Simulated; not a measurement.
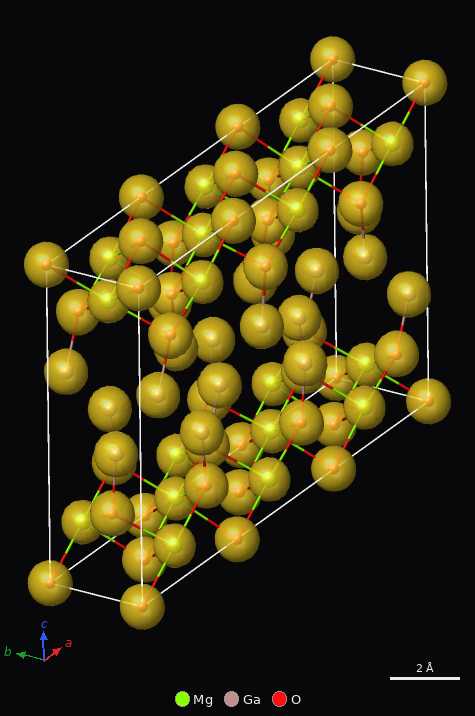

The picture shows: Mg2Ga2O3. Isosurface of the valence pseudo-density at 1.5 e/Å³ (yellow), seen at an oblique angle. Sticks mark near contacts.

Space group C2/m; a generated structure, not necessarily the stable one.

All numbers below come from an electronic-structure code, DFT PBE, scalar-relativistic, plane waves, PAW.

Core electrons are frozen (PAW), and the valence fields are smoothed inside the atomic spheres.

> How is the density connected at this value?

At this value the density breaks into separate islands; it holds about 65 % of the electrons treated as valence (semicore included). It bridges none of the near contacts. It is pinched off along the shortest Ga–O (1.80 Å), Mg–O (2.05 Å), Ga–O (1.85 Å) and Mg–O (2.11 Å) contacts. On the grid the lowest density along these lines, outside the cores, is 0.89 e/Å³ (Ga–O, 1.80 Å), 0.29 e/Å³ (Mg–O, 2.05 Å), 0.85 e/Å³ (Ga–O, 1.85 Å) and 0.27 e/Å³ (Mg–O, 2.11 Å).

> Does the calculation make it a metal, or give it a gap?

It is metallic or semimetallic at this level of theory: no gap opens.

The PBE single point behind this (21 atoms in its input) took 8.5 min (wall time) on one thread of Intel Xeon 6975P-C (Granite Rapids), with a peak memory of 2.3 GiB. The host was shared with other jobs. The program was a development build.
